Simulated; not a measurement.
## Run report: Mg$_{2}$CdS$_{3}$, geometry relaxation (part 1 of 2)

System: Mg$_{2}$CdS$_{3}$ (6 atoms in the cell).
Method: DFT, PBEsol, plane waves, PAW, no spin polarisation.

The structure was built on a prototype by a generator; it need not be a known phase. Figures and captions count atoms from 1; the log counts them from 0 in places.

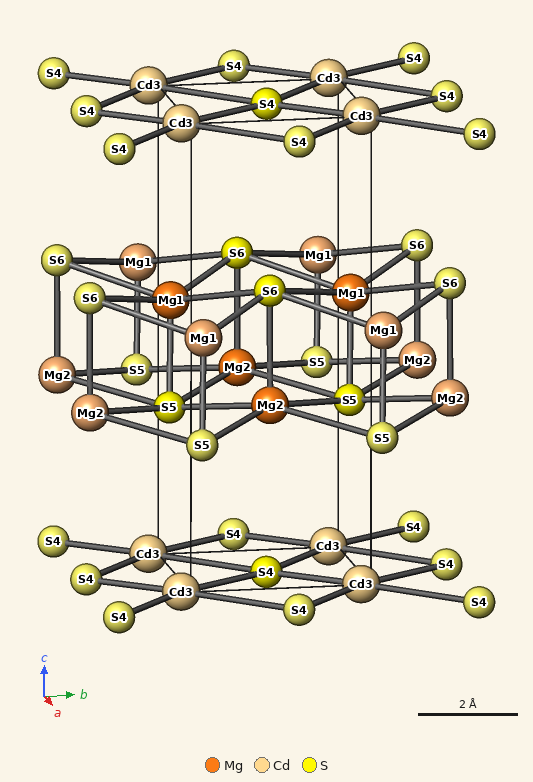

The input geometry (ball-and-stick view of the cell of the calculation, set on other vectors, seen slightly off an axis; neighbours outside the cell are drawn fainter; atoms are numbered from 1 in the order of the input). An atom can appear more than once, as a periodic image.

### Input
```yaml
crystal:
  lattice:
    - [3.7022295495, -0.0367498529, -0.0096143109]
    - [-0.0367498529, 3.597664594, 0.0065405128]
    - [-0.0262367665, 0.0178485915, 9.7364315167]
  atoms:
    - { symbol: Mg, position: [0.0064744159, 0.4117434163, 0.5759541856] }
    - { symbol: Mg, position: [0.5544921916, -0.0348651525, 0.3892061904] }
    - { symbol: Cd, position: [0.0490026735, -0.0278997675, -0.0004458904] }
    - { symbol: S, position: [0.4952890174, 0.5296280246, -0.0030804663] }
    - { symbol: S, position: [0.0378932679, 0.5508907617, 0.3585664641] }
    - { symbol: S, position: [0.555255462, -0.041277959, 0.6331943049] }
kpoints:
  mp_grid: { grid: [6, 6, 2] }
hamiltonian:
  xc: pbesol
scf:
  occupations: { method: fermi_dirac, width: 0.05 }
relax:
  f_tol: 0.01
  cell: {}
  max_steps: 120
output:
  write_density: true
  write_potential: true
  elf: true
  volumetric_format: npy
```

Machine: 2 threads of Intel Xeon @ 2.50GHz (Skylake/Cascade Lake), 32 GiB of memory available, shared host.

Command:
```bash
dft run input.yaml --threads 2 --pin off --max-ram 2211MiB --backend cpu --events-out ev --progress --plain --runs-dir out
```

### The program's output
```
Engine: dft, x86_64-unknown-linux-gnu
Pseudopotentials: kind: paw
Pseudopotential: Mg, paw, valence charge 10, recommended cutoff 420 eV (normal), Mg.paw
Pseudopotential: Cd, paw, valence charge 20, recommended cutoff 420 eV (normal), Cd.paw
Pseudopotential: S, paw, valence charge 6, recommended cutoff 420 eV (normal), S.paw
Functional definition: PBEsol
  exchange = pbesol_x
  correlation = pbesol_c
Crystal: 6 atoms, lattice volume = 129.669 Å³
Basis set: ecut = 420 eV, 2545 PW (Γ), exchange–correlation on 50×50×144 points (8 copies of the dense FFT grid, shifted against one another)
Bands: 35, of which v1, the nominal top of the filled ones, is band 29 counted from 1 (28 counted from 0)
Symmetry: 1 space group operations
Space group: P1 (ITA 1), of the structure as read, at distance tolerance 5.1e-5 Å
k-points: 40 of 72 (time reversal used)
Non-local potential: Mg, projectors of the file, l = 0: 3, l = 1: 2, l = 2: 1
Non-local potential: Cd, projectors of the file, l = 0: 3, l = 1: 2, l = 2: 2, l = 3: 1
Non-local potential: S, projectors of the file, l = 0: 2, l = 1: 2, l = 2: 2
PAW form: soft (Blöchl's): semilocal exchange-correlation on the pseudo side does not see the compensation charge
PAW frozen core: Mg, regenerated for the run's functional, and the local potential with it (the file was generated under x = pbe(κ = 0.804, μ = 0.2195149727645171), c = pbe(β = 0.06672455060314922))
PAW frozen core: Cd, regenerated for the run's functional, and the local potential with it (the file was generated under x = pbe(κ = 0.804, μ = 0.2195149727645171), c = pbe(β = 0.06672455060314922))
PAW frozen core: S, regenerated for the run's functional, and the local potential with it (the file was generated under x = pbe(κ = 0.804, μ = 0.2195149727645171), c = pbe(β = 0.06672455060314922))
PAW one-centre angular grid: Mg, 110 points (default); XC on 64 Gauss nodes
PAW one-centre angular grid: Cd, 590 points (default); XC on 64 Gauss nodes
PAW one-centre angular grid: S, 110 points (default); XC on 64 Gauss nodes
Initial density: superposition of atomic densities (neutral atoms: chi_scale 0, normalization atom), corrected by the library's trained network
Initial wavefunctions: pseudopotential atomic-orbital guess
Functional: x = pbesol(κ = 0.804, μ = 0.12345679012345678), c = pbesol(β = 0.046)
SCF iter   1: F=—  HF=-14667.512290 eV  |F-HF|=—  |Δ(HF+E_count)|=         —  Δρ=4.25e-3  dr2=3.92e-2  ethr=1.77e-3  ⟨swp⟩=6.8  Hψ=5909  notcnv=0
preconditioner: auto → LDOS  [metal: Δε(μ)=0.109 eV  Ē_g=10.083 eV  σ=0.050 eV  W_gap=0.50  n_scr=26 (ndim 8)  ℏωp=19.0 eV  f_vac=0.057  D(μ)=0.42/eV (n_scr^D=2)  β→1.0]
SCF iter   2: F=—  HF=-14667.515972 eV  |F-HF|=—  |Δ(HF+E_count)|=   3.68e-3  Δρ=4.67e-3  dr2=5.09e-2  ethr=6.77e-5  ⟨swp⟩=3.0  Hψ=3096  notcnv=0  defer=52
SCF iter   3: F=—  HF=-14667.501687 eV  |F-HF|=—  |Δ(HF+E_count)|=   1.43e-2  Δρ=1.19e-3  dr2=8.21e-3  ethr=6.77e-5  ⟨swp⟩=2.8  Hψ=2232  notcnv=0  defer=52
SCF iter   4: F=—  HF=-14667.499581 eV  |F-HF|=—  |Δ(HF+E_count)|=   2.11e-3  Δρ=2.69e-4  dr2=1.89e-4  ethr=1.42e-5  ⟨swp⟩=2.0  Hψ=1967  notcnv=0  defer=51
SCF iter   5: F=—  HF=-14667.499560 eV  |F-HF|=—  |Δ(HF+E_count)|=   2.13e-5  Δρ=1.09e-4  dr2=8.32e-5  ethr=3.26e-7  ⟨swp⟩=2.0  Hψ=1914  notcnv=0  defer=51
SCF iter   6: F=—  HF=-14667.499609 eV  |F-HF|=—  |Δ(HF+E_count)|=   4.91e-5  Δρ=3.40e-5  dr2=2.15e-6  ethr=1.43e-7  ⟨swp⟩=2.0  Hψ=1641  notcnv=0  defer=51
SCF iter   7: F=—  HF=-14667.499609 eV  |F-HF|=—  |Δ(HF+E_count)|=   9.59e-8  Δρ=9.65e-6  dr2=1.27e-7  ethr=3.71e-9  ⟨swp⟩=2.0  Hψ=1892  notcnv=0  defer=51
SCF iter   8: F=-14667.499609 eV  HF=-14667.499609 eV  |F-HF|=8.22e-10  |Δ(HF+E_count)|=   3.45e-8  Δρ=2.62e-6  dr2=7.87e-9  ethr=1.72e-10  ⟨swp⟩=8.0  Hψ=7969  notcnv=0
SCF 1 converged in 8 iterations: F = -14667.499609 eV  dr2 = 7.87e-9
  greatest PAW one-centre occupation: 1.000 electrons in one spin orbital (limit 2), on the Cd atom at site 2 (counted from 0), in its partial waves of l = 0
relax step   1: F+E_penalty+E_count = -14667.49960904 eV  Δ(F+E_penalty+E_count) = +0.000e0 eV  max|allowed force component| = 3.118e0 eV/Å  Δτ_max = 0.0000 Å  P = +4.316 GPa  Ω = 129.669 Å³  (8 SCF iters, dr2 threshold 1.00e-7 eV, accepted)
Crystal: 6 atoms, lattice volume = 128.389 Å³
Basis set: ecut = 420 eV, 2511 PW (Γ), exchange–correlation on 50×50×144 points (8 copies of the dense FFT grid, shifted against one another)
Initial density: handed on by an earlier stage of this run
Initial wavefunctions: those handed on with the density
iter 1 solved again at ethr=2.32e-4 eV; its pass at ethr=3.10e-3 eV (dr2=1.34e-1 eV) is discarded
SCF iter   1: F=—  HF=-14668.308803 eV  |F-HF|=—  |Δ(HF+E_count)|=         —  Δρ=9.97e-3  dr2=1.35e-1  ethr=2.32e-4  ⟨swp⟩=1.2  Hψ=7023  notcnv=0
preconditioner: auto → LDOS  [metal: Δε(μ)=0.023 eV  Ē_g=10.209 eV  σ=0.050 eV  W_gap=0.11  n_scr=26 (ndim 8)  ℏωp=19.1 eV  f_vac=0.029  D(μ)=0.55/eV (n_scr^D=2)  β→1.0]
SCF iter   2: F=—  HF=-14668.366668 eV  |F-HF|=—  |Δ(HF+E_count)|=   5.79e-2  Δρ=7.73e-3  dr2=3.16e-1  ethr=2.32e-4  ⟨swp⟩=4.0  Hψ=2947  notcnv=0  defer=1  recentre
SCF iter   3: F=—  HF=-14668.283481 eV  |F-HF|=—  |Δ(HF+E_count)|=   8.32e-2  Δρ=3.23e-3  dr2=2.93e-2  ethr=2.32e-4  ⟨swp⟩=3.1  Hψ=2862  notcnv=0  defer=60
SCF iter   4: F=—  HF=-14668.277779 eV  |F-HF|=—  |Δ(HF+E_count)|=   5.70e-3  Δρ=6.18e-4  dr2=8.85e-4  ethr=5.05e-5  ⟨swp⟩=2.0  Hψ=1884  notcnv=0  defer=60
SCF iter   5: F=—  HF=-14668.277776 eV  |F-HF|=—  |Δ(HF+E_count)|=   3.49e-6  Δρ=2.52e-4  dr2=3.26e-4  ethr=1.53e-6  ⟨swp⟩=2.0  Hψ=1947  notcnv=0  defer=60
SCF iter   6: F=—  HF=-14668.277752 eV  |F-HF|=—  |Δ(HF+E_count)|=   2.39e-5  Δρ=9.65e-5  dr2=6.99e-6  ethr=5.63e-7  ⟨swp⟩=2.0  Hψ=1668  notcnv=0  defer=60
SCF iter   7: F=-14668.277758 eV  HF=-14668.277758 eV  |F-HF|=2.25e-7  |Δ(HF+E_count)|=   5.76e-6  Δρ=2.48e-5  dr2=5.64e-7  ethr=1.03e-9  ⟨swp⟩=7.2  Hψ=9661  notcnv=0
SCF 2 converged in 7 iterations: F = -14668.277758 eV  dr2 = 5.64e-7
[... from here on the iterations of each SCF are left out, up to the last one ...]
relax step   2: F+E_penalty+E_count = -14668.27775788 eV  Δ(F+E_penalty+E_count) = -7.781e-1 eV  max|allowed force component| = 1.099e0 eV/Å  Δτ_max = 0.1938 Å  P = +1.504 GPa  Ω = 128.389 Å³  energy of the carried Pulay correction = +1.001e-4 eV  (7 SCF iters, dr2 threshold 6.00e-7 eV, accepted)
Crystal: 6 atoms, lattice volume = 126.718 Å³
Basis set: ecut = 420 eV, 2465 PW (Γ), exchange–correlation on 50×50×144 points (8 copies of the dense FFT grid, shifted against one another)
preconditioner: auto → LDOS  [metal: Δε(μ)=0.003 eV  Ē_g=10.266 eV  σ=0.050 eV  W_gap=0.02  n_scr=26 (ndim 8)  ℏωp=19.2 eV  f_vac=0.024  D(μ)=0.56/eV (n_scr^D=2)  β→1.0]
SCF 3 converged in 8 iterations: F = -14668.572442 eV  dr2 = 2.95e-8
relax step   3: F+E_penalty+E_count = -14668.57244208 eV  Δ(F+E_penalty+E_count) = -2.947e-1 eV  max|allowed force component| = 3.616e-1 eV/Å  Δτ_max = 0.2000 Å  P = +0.515 GPa  Ω = 126.718 Å³  energy of the carried Pulay correction = +2.323e-4 eV  (8 SCF iters, dr2 threshold 6.00e-7 eV, accepted)
Crystal: 6 atoms, lattice volume = 126.141 Å³
Basis set: ecut = 420 eV, 2453 PW (Γ), exchange–correlation on 50×50×144 points (8 copies of the dense FFT grid, shifted against one another)
preconditioner: auto → LDOS  [metal: Δε(μ)=0.009 eV  Ē_g=10.299 eV  σ=0.050 eV  W_gap=0.04  n_scr=26 (ndim 8)  ℏωp=19.3 eV  f_vac=0.027  D(μ)=0.56/eV (n_scr^D=2)  β→1.0]
SCF 4 converged in 8 iterations: F = -14668.651374 eV  dr2 = 3.03e-8
relax step   4: F+E_penalty+E_count = -14668.65137351 eV  Δ(F+E_penalty+E_count) = -7.893e-2 eV  max|allowed force component| = 1.588e-1 eV/Å  Δτ_max = 0.1949 Å  P = +0.317 GPa  Ω = 126.141 Å³  energy of the carried Pulay correction = +2.784e-4 eV  (8 SCF iters, dr2 threshold 6.00e-7 eV, accepted)
Crystal: 6 atoms, lattice volume = 125.177 Å³
Basis set: ecut = 420 eV, 2423 PW (Γ), exchange–correlation on 50×50×144 points (8 copies of the dense FFT grid, shifted against one another)
preconditioner: auto → LDOS  [metal: Δε(μ)=0.012 eV  Ē_g=10.323 eV  σ=0.050 eV  W_gap=0.06  n_scr=26 (ndim 8)  ℏωp=19.4 eV  f_vac=0.033  D(μ)=0.55/eV (n_scr^D=2)  β→1.0]
SCF 5 converged in 8 iterations: F = -14668.786818 eV  dr2 = 2.60e-8
relax step   5: F+E_penalty+E_count = -14668.78681766 eV  Δ(F+E_penalty+E_count) = -1.354e-1 eV  max|allowed force component| = 2.136e-1 eV/Å  Δτ_max = 0.1967 Å  P = -0.064 GPa  Ω = 125.177 Å³  energy of the carried Pulay correction = +3.558e-4 eV  (8 SCF iters, dr2 threshold 6.00e-7 eV, accepted)
Crystal: 6 atoms, lattice volume = 123.500 Å³
Basis set: ecut = 420 eV, 2405 PW (Γ), exchange–correlation on 50×50×144 points (8 copies of the dense FFT grid, shifted against one another)
preconditioner: auto → LDOS  [metal: Δε(μ)=0.017 eV  Ē_g=10.389 eV  σ=0.050 eV  W_gap=0.08  n_scr=26 (ndim 8)  ℏωp=19.5 eV  f_vac=0.047  D(μ)=0.56/eV (n_scr^D=2)  β→1.0]
SCF 6 converged in 8 iterations: F = -14668.970175 eV  dr2 = 2.62e-8
relax step   6: F+E_penalty+E_count = -14668.97017495 eV  Δ(F+E_penalty+E_count) = -1.834e-1 eV  max|allowed force component| = 2.986e-1 eV/Å  Δτ_max = 0.1972 Å  P = -0.026 GPa  Ω = 123.500 Å³  energy of the carried Pulay correction = +4.919e-4 eV  (8 SCF iters, dr2 threshold 6.00e-7 eV, accepted)
Crystal: 6 atoms, lattice volume = 121.023 Å³
Basis set: ecut = 420 eV, 2353 PW (Γ), exchange–correlation on 50×50×144 points (8 copies of the dense FFT grid, shifted against one another)
preconditioner: auto → LDOS  [insulator: Δε(μ)=0.148 eV  Ē_g=10.518 eV  σ=0.050 eV  W_gap=0.61  n_scr=26 (ndim 8)  ℏωp=19.7 eV  f_vac=0.063  D(μ)=0.39/eV (n_scr^D=2)  ε∞_Penn≈4.5  β→1.0]
SCF 7 converged in 7 iterations: F = -14669.101243 eV  dr2 = 2.55e-7
  Residual-converged pass: ⟨swp⟩=1.0  Hψ=1561  notcnv=0  max |occ|·‖R‖ = 7.1e-9 eV (tolerance 1.0e-8 eV)  dr2=2.55e-7  dr2_onsite=3.46e-8  max |Δocc| = 8.0e-11
relax step   7: F+E_penalty+E_count = -14669.10124328 eV  Δ(F+E_penalty+E_count) = -1.311e-1 eV  max|allowed force component| = 5.277e-1 eV/Å  Δτ_max = 0.1952 Å  P = +1.074 GPa  Ω = 121.023 Å³  energy of the carried Pulay correction = +6.963e-4 eV  (7 SCF iters, dr2 threshold 6.00e-7 eV, accepted)
Crystal: 6 atoms, lattice volume = 118.931 Å³
Basis set: ecut = 420 eV, 2329 PW (Γ), exchange–correlation on 50×50×144 points (8 copies of the dense FFT grid, shifted against one another)
preconditioner: auto → Resta (q_TF=auto, 2.421 Å⁻¹)  ε∞=4.6  [insulator: Δε(μ)=0.199 eV  Ē_g=10.476 eV  σ=0.050 eV  W_gap=0.74  n_scr=24 (ndim 8)  ℏωp=19.9 eV  f_vac=0.017  D(μ)=0.29/eV (n_scr^D=0)  ε∞_Penn≈4.6]
SCF 8 converged in 7 iterations: F = -14669.239393 eV  dr2 = 5.93e-8
relax step   8: F+E_penalty+E_count = -14669.23939336 eV  Δ(F+E_penalty+E_count) = -1.382e-1 eV  max|allowed force component| = 2.563e-1 eV/Å  Δτ_max = 0.2000 Å  P = -0.222 GPa  Ω = 118.931 Å³  energy of the carried Pulay correction = +8.721e-4 eV  (7 SCF iters, dr2 threshold 6.00e-7 eV, accepted)
Crystal: 6 atoms, lattice volume = 115.335 Å³
Basis set: ecut = 420 eV, 2261 PW (Γ), exchange–correlation on 50×50×144 points (8 copies of the dense FFT grid, shifted against one another)
preconditioner: auto → Resta (q_TF=auto, 2.433 Å⁻¹)  ε∞=4.7  [insulator: Δε(μ)=0.521 eV  Ē_g=10.546 eV  σ=0.050 eV  W_gap=0.99  n_scr=26 (ndim 8)  ℏωp=20.2 eV  f_vac=0.000  D(μ)=0.01/eV (n_scr^D=0)  ε∞_Penn≈4.7]
SCF 9 converged in 7 iterations: F = -14669.418088 eV  dr2 = 5.27e-8
relax step   9: F+E_penalty+E_count = -14669.41808792 eV  Δ(F+E_penalty+E_count) = -1.787e-1 eV  max|allowed force component| = 4.010e-1 eV/Å  Δτ_max = 0.1743 Å  P = -0.663 GPa  Ω = 115.335 Å³  energy of the carried Pulay correction = +1.181e-3 eV  (7 SCF iters, dr2 threshold 6.00e-7 eV, accepted)
Crystal: 6 atoms, lattice volume = 111.668 Å³
Basis set: ecut = 420 eV, 2183 PW (Γ), exchange–correlation on 50×50×144 points (8 copies of the dense FFT grid, shifted against one another)
preconditioner: auto → Resta (q_TF=auto, 2.446 Å⁻¹)  ε∞=4.7  [insulator: Δε(μ)=0.910 eV  Ē_g=10.653 eV  σ=0.050 eV  W_gap=1.00  n_scr=26 (ndim 8)  ℏωp=20.5 eV  f_vac=0.000  D(μ)=0.00/eV (n_scr^D=0)  ε∞_Penn≈4.7]
SCF 10 converged in 7 iterations: F = -14669.656227 eV  dr2 = 4.53e-8
relax step  10: F+E_penalty+E_count = -14669.65622683 eV  Δ(F+E_penalty+E_count) = -2.381e-1 eV  max|allowed force component| = 3.729e-1 eV/Å  Δτ_max = 0.1946 Å  P = -0.504 GPa  Ω = 111.668 Å³  energy of the carried Pulay correction = +1.506e-3 eV  (7 SCF iters, dr2 threshold 6.00e-7 eV, accepted)
Crystal: 6 atoms, lattice volume = 108.489 Å³
Basis set: ecut = 420 eV, 2131 PW (Γ), exchange–correlation on 50×50×144 points (8 copies of the dense FFT grid, shifted against one another)
preconditioner: auto → Resta (q_TF=auto, 2.458 Å⁻¹)  ε∞=4.7  [insulator: Δε(μ)=1.278 eV  Ē_g=10.773 eV  σ=0.050 eV  W_gap=1.00  n_scr=26 (ndim 8)  ℏωp=20.8 eV  f_vac=0.000  D(μ)=0.00/eV (n_scr^D=0)  ε∞_Penn≈4.7]
SCF 11 converged in 7 iterations: F = -14669.737200 eV  dr2 = 3.17e-8
relax step  11: F+E_penalty+E_count = -14669.73719997 eV  Δ(F+E_penalty+E_count) = -8.097e-2 eV  max|allowed force component| = 4.981e-1 eV/Å  Δτ_max = 0.1948 Å  P = +1.171 GPa  Ω = 108.489 Å³  energy of the carried Pulay correction = +1.796e-3 eV  (7 SCF iters, dr2 threshold 6.00e-7 eV, accepted)
Crystal: 6 atoms, lattice volume = 109.657 Å³
Basis set: ecut = 420 eV, 2159 PW (Γ), exchange–correlation on 50×50×144 points (8 copies of the dense FFT grid, shifted against one another)
preconditioner: auto → Resta (q_TF=auto, 2.454 Å⁻¹)  ε∞=4.7  [insulator: Δε(μ)=1.174 eV  Ē_g=10.706 eV  σ=0.050 eV  W_gap=1.00  n_scr=26 (ndim 8)  ℏωp=20.7 eV  f_vac=0.000  D(μ)=0.00/eV (n_scr^D=0)  ε∞_Penn≈4.7]
SCF 12 converged in 6 iterations: F = -14669.783055 eV  dr2 = 7.11e-8
relax step  12: F+E_penalty+E_count = -14669.78305462 eV  Δ(F+E_penalty+E_count) = -4.585e-2 eV  max|allowed force component| = 2.415e-2 eV/Å  Δτ_max = 0.0812 Å  P = +0.029 GPa  Ω = 109.657 Å³  energy of the carried Pulay correction = +1.688e-3 eV  (6 SCF iters, dr2 threshold 6.00e-7 eV, accepted)
Crystal: 6 atoms, lattice volume = 109.695 Å³
preconditioner: auto → Resta (q_TF=auto, 2.453 Å⁻¹)  ε∞=4.7  [insulator: Δε(μ)=1.185 eV  Ē_g=10.702 eV  σ=0.050 eV  W_gap=1.00  n_scr=26 (ndim 8)  ℏωp=20.7 eV  f_vac=0.000  D(μ)=0.00/eV (n_scr^D=0)  ε∞_Penn≈4.7]
SCF 13 converged in 4 iterations: F = -14669.783220 eV  dr2 = 2.82e-8
relax step  13: F+E_penalty+E_count = -14669.78321977 eV  Δ(F+E_penalty+E_count) = -1.651e-4 eV  max|allowed force component| = 2.399e-3 eV/Å  Δτ_max = 0.0048 Å  P = +0.008 GPa  Ω = 109.695 Å³  energy of the carried Pulay correction = +1.685e-3 eV  (4 SCF iters, dr2 threshold 3.64e-8 eV, accepted)
Basis set: ecut = 420 eV, 2159 PW (Γ), exchange–correlation on 50×50×120 points (8 copies of the dense FFT grid, shifted against one another)
Initial wavefunctions: pseudopotential atomic-orbital guess (no wavefunctions were taken with the density)
iter 1 solved again at ethr=6.63e-8 eV; its pass at ethr=3.10e-3 eV (dr2=3.85e-5 eV) is discarded
SCF iter   1: F=—  HF=-14669.782891 eV  |F-HF|=—  |Δ(HF+E_count)|=         —  Δρ=1.50e-4  dr2=2.61e-6  ethr=6.63e-8  ⟨swp⟩=3.0  Hψ=8951  notcnv=0
preconditioner: auto → Resta (q_TF=auto, 2.453 Å⁻¹)  ε∞=4.7  [insulator: Δε(μ)=1.185 eV  Ē_g=10.701 eV  σ=0.050 eV  W_gap=1.00  n_scr=26 (ndim 8)  ℏωp=20.7 eV  f_vac=0.000  D(μ)=0.00/eV (n_scr^D=0)  ε∞_Penn≈4.7]
SCF iter   2: F=—  HF=-14669.782963 eV  |F-HF|=—  |Δ(HF+E_count)|=   7.18e-5  Δρ=7.63e-5  dr2=7.24e-7  ethr=4.50e-9  ⟨swp⟩=2.0  Hψ=2368  notcnv=0
SCF iter   3: F=—  HF=-14669.782966 eV  |F-HF|=—  |Δ(HF+E_count)|=   3.04e-6  Δρ=1.23e-5  dr2=2.53e-8  ethr=1.25e-9  ⟨swp⟩=3.0  Hψ=2722  notcnv=0
SCF iter   4: F=—  HF=-14669.782966 eV  |F-HF|=—  |Δ(HF+E_count)|=   5.45e-8  Δρ=1.21e-6  dr2=8.14e-10  ethr=4.37e-11  ⟨swp⟩=2.0  Hψ=2403  notcnv=0
SCF iter   5: F=-14669.782966 eV  HF=-14669.782966 eV  |F-HF|=1.46e-11  |Δ(HF+E_count)|=  4.95e-10  Δρ=2.45e-7  dr2=5.50e-11  ethr=1.00e-12  ⟨swp⟩=6.8  Hψ=6839  notcnv=0
SCF 14 converged in 5 iterations: F = -14669.782966 eV  dr2 = 5.50e-11
relax step  14: F+E_penalty+E_count = -14669.78296627 eV  Δ(F+E_penalty+E_count) = +2.535e-4 eV  max|allowed force component| = 2.544e-3 eV/Å  Δτ_max = 0.0000 Å  P = +0.016 GPa  Ω = 109.695 Å³  stress off target by 3.72e-2 GPa  SCF on the basis re-selected at this cell (its energy is not comparable with the rows above)  (5 SCF iters)
```

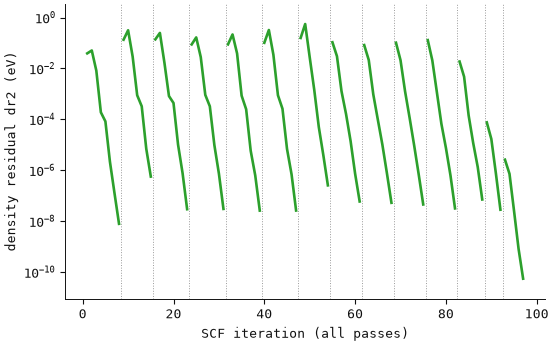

Convergence of the self-consistent field: density residual dr2 against the SCF iteration. The dotted lines part the SCF passes of the relaxation: geometry steps, rejected trials and re-solves on a re-selected basis. The 14 passes take 4 to 8 iterations each, 97 in all.

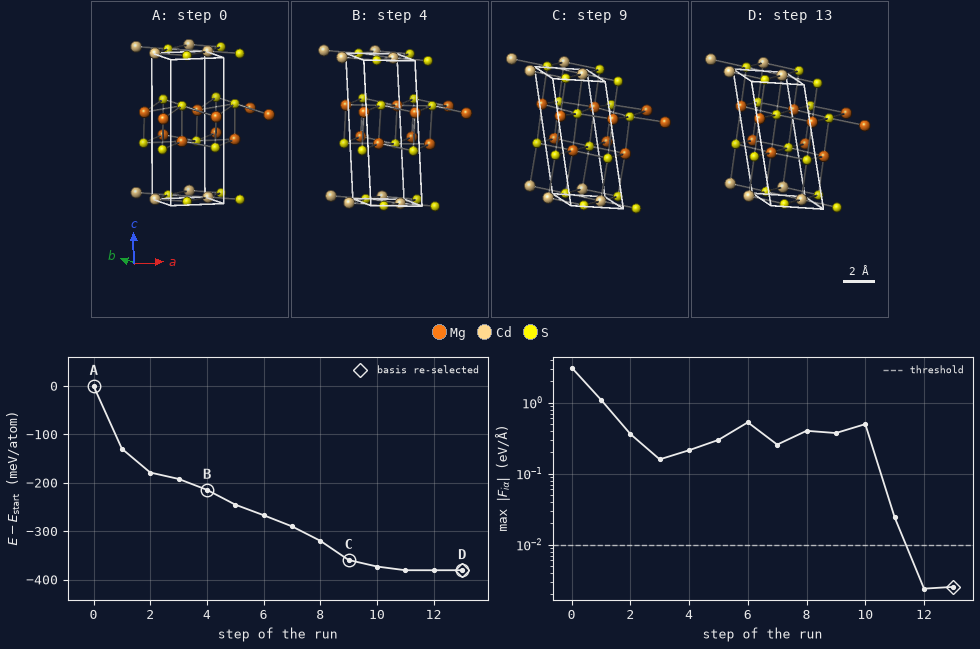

Frames of the relaxation (ball-and-stick view of the cell of the calculation, repeated 2 × 2 × 1, seen slightly off an axis) above the curves, on which the letters mark them (the first geometry is step 0 here and step 1 in the log).

Timing: the PBEsol relaxation behind this (6 atoms in its input) took 2.1 min of wall time on 2 threads of Intel Xeon Platinum 8259CL (Skylake/Cascade Lake). The machine was shared, and the program was a development build.
